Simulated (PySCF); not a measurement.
C₆H₅BrN₂

| atom | x (Å) | y (Å) | z (Å) |
| --- | --- | --- | --- |
| N | 1.9035 | -1.7759 | -1.2368 |
| C | 1.3079 | -1.2407 | -0.4233 |
| C | 0.5480 | -0.5643 | 0.5972 |
| C | -0.9790 | -0.7785 | 0.5130 |
| Br | -1.6301 | -2.3521 | -0.4506 |
| C | -1.1345 | 0.5742 | -0.1828 |
| C | 0.2971 | 0.9389 | 0.2699 |
| C | 1.1464 | 1.5300 | -0.7289 |
| N | 1.8071 | 2.0027 | -1.5316 |
| H | 1.0009 | -0.7722 | 1.5703 |
| H | -1.4413 | -0.8159 | 1.4990 |
| H | -1.2042 | 0.4824 | -1.2661 |
| H | -1.9366 | 1.2139 | 0.1779 |
| H | 0.3141 | 1.5571 | 1.1707 |

Geometry: GFN2-xTB.

These are results of wB97X-D/def2-SVPD, SCF density, gas phase (PySCF 2.14.0), not measurements.

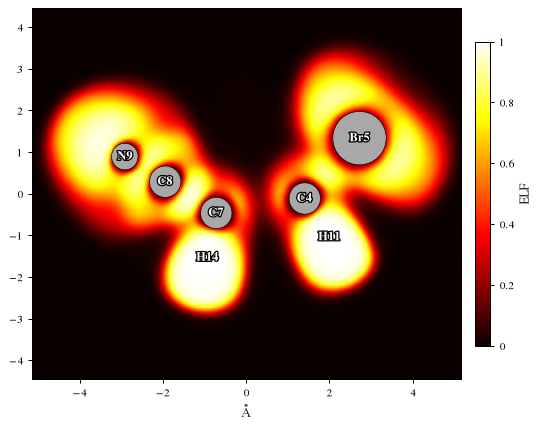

Figure 1. Electron localisation function on the plane of atoms C8, C7 and H14. Grey discs cover the atomic cores.

### What do the fields say about this system?

The section cuts through C, Br, N and H sites.
C–N (1.14 Å): the ELF peaks at about 0.85 between the atoms: a short, multiple covalent bond.
C–C (1.44 Å): the ELF peaks at about 0.95 between the atoms, as expected for localised, covalent bonding.
C–Br (1.96 Å): the ELF peaks at about 0.90 between the atoms; localised, covalent bonding.
C–H (1.09 Å): the ELF climbs to about 1 towards the hydrogen, as it does in any bond to H (a covalent bond by its length).
The ELF also peaks beside Br5 and N9, away from the bonds: lone-pair regions.

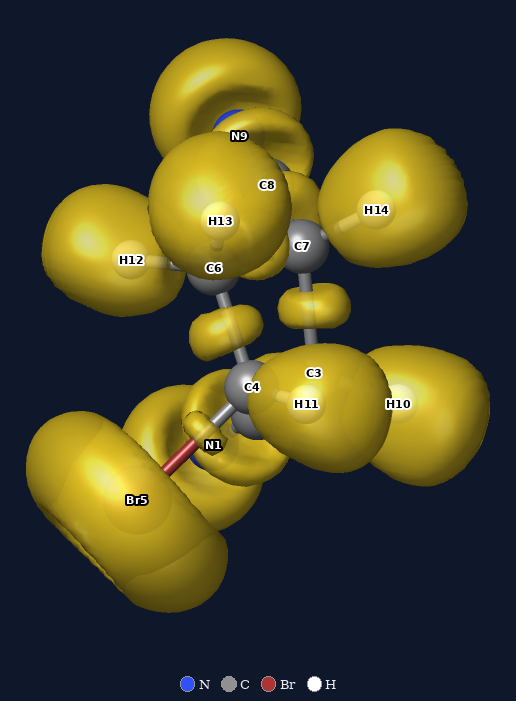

Figure 2. Isosurface of the ELF at 0.8 (yellow), seen at an oblique angle. Only the valence region is drawn (cores and ρ < 0.01 e/Å³ removed).

### Describe the localisation domains.

The surface consists of one region between bonded Br–C atoms (shared pairs), six regions between bonded C–C atoms (shared pairs), two regions between bonded C–N atoms (shared pairs), five regions around hydrogen nuclei, one ring or bowl of non-bonding electrons around Br and two lobes on N, pointing away from the bonds (lone pairs).

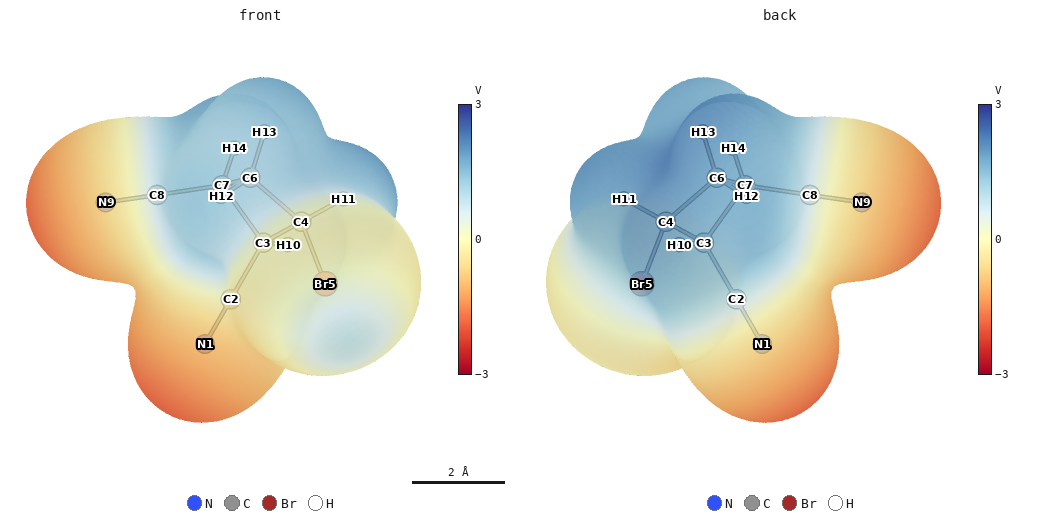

Figure 3. The electrostatic potential painted on the density surface at 0.002 e/bohr³, seen from the front and from behind; red is negative and blue positive.

### Which sites attract a positive test charge, and which a negative one?

A positive charge is drawn to the negative regions and a negative charge to the positive ones. The most negative region (about −1.8 V) lies over N1 and N9, the most positive (about +2.2 V) over C3, C4 and C7. Br5 shows a σ-hole: about +1.0 V at the tip opposite its bond, against about −0.4 V on its flanks.

Run time: the TDDFT wB97X-D/def2-SVPD run behind this (14 atoms in its input) needed 81 s on one thread of Arm Neoverse V2, with a peak memory of 1.1 GiB. The host was shared with other jobs.
